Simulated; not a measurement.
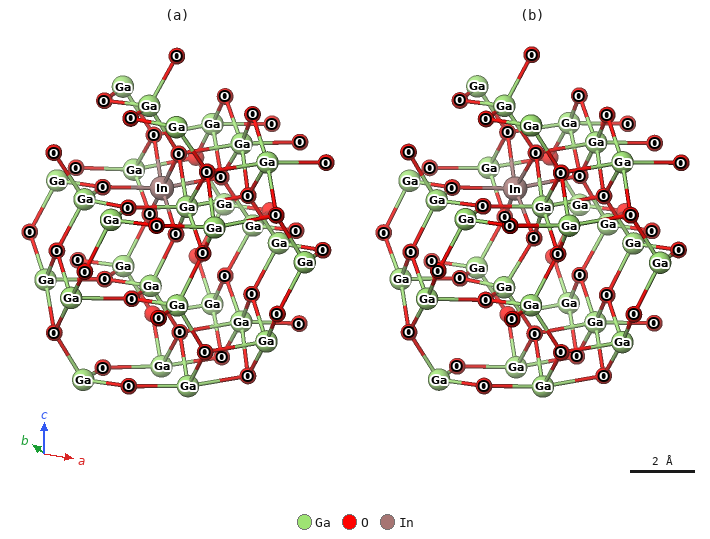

The structure of a defect cell of composition Ga$_{47}$O$_{72}$In (cell charge +1) before (left) and after (right) a relaxation, at one scale.

A ball-and-stick model of the atoms within 5.8 Å of the atom that moves most (axes of the cell of the calculation (origin shifted)), seen slightly off an axis.

Level of theory: DFT, PBEsol, PAW, plane waves. Set-up: plane-wave cutoff 420 eV; k-point mesh 1 × 1 × 1; mesh shifted by (0.25, 0.25, 0.25); collinear spin; atoms relaxed in a fixed cell; force threshold 0.03 eV/Å; at most 80 steps.

Question: Summarise the run.

Answer: The largest move is that of an O atom, 0.19 Å along [1 −3 −1]. By element the largest moves are O 0.19 Å, Ga 0.10 Å, In 0.06 Å. The cell doesn't change. Among the contacts that change: In–O 1.970 → 2.159 Å, In–O 1.919 → 2.099 Å, In–O 2.062 → 2.196 Å, In–O 1.958 → 2.077 Å. Among the angles between lasting bonds that change: O–Ga–O 105.6° → 97.7°, Ga–O–In 123.1° → 115.5°, O–Ga–O 80.1° → 86.9°. Over 4 geometry steps the energy falls by 2.461 eV per cell of the calculation. Largest force component: 3.7 eV/Å at the start, 0.0068 eV/Å at the end. Cost: 11 s on 1 × NVIDIA GB200 with 8 threads of Arm Neoverse-V2, peak memory 2.3 GiB.

Limits of the set-up: the cell is charged, on a uniform background, and energies carry no finite-size correction.
